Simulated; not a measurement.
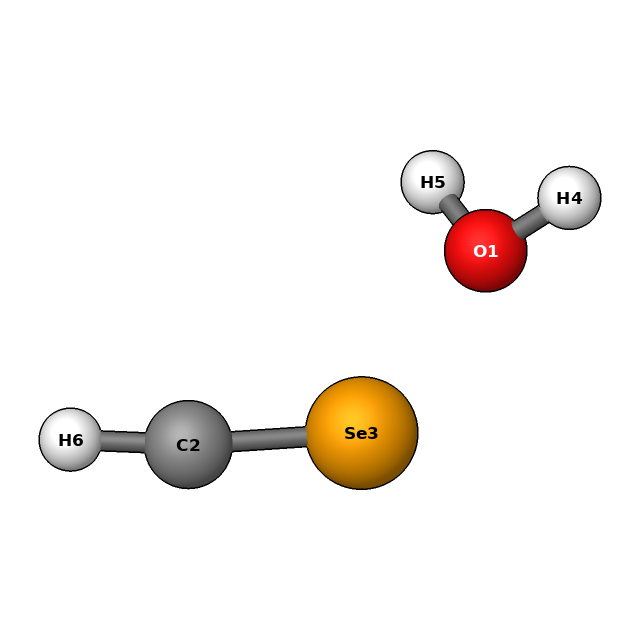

The questions are on Mulliken charges. State: charge +1, singlet. Computed geometry: PBE-D4/def2-SVP optimisation. No frequency run is at hand to confirm it as a minimum. Level of theory: RKS PBE-D4/def2-SVP.

Which atom carries the highest charge (most positive or least negative)?

Answer. Se3 (0.61 e).

And the lowest?

Answer. O1 (−0.24 e).

List the Mulliken charges.

| atom | value (e) |
| --- | --- |
| O1 | −0.24 |
| C2 | 0.02 |
| Se3 | 0.61 |
| H4 | 0.22 |
| H5 | 0.21 |
| H6 | 0.18 |

Mulliken values depend strongly on the basis set and can even reverse the polarity of a bond.

Run time: the run behind this (6 atoms in its input) needed 42 s of wall time on 2 threads of Arm Neoverse V1. The host was shared with other jobs. The program was a development build.
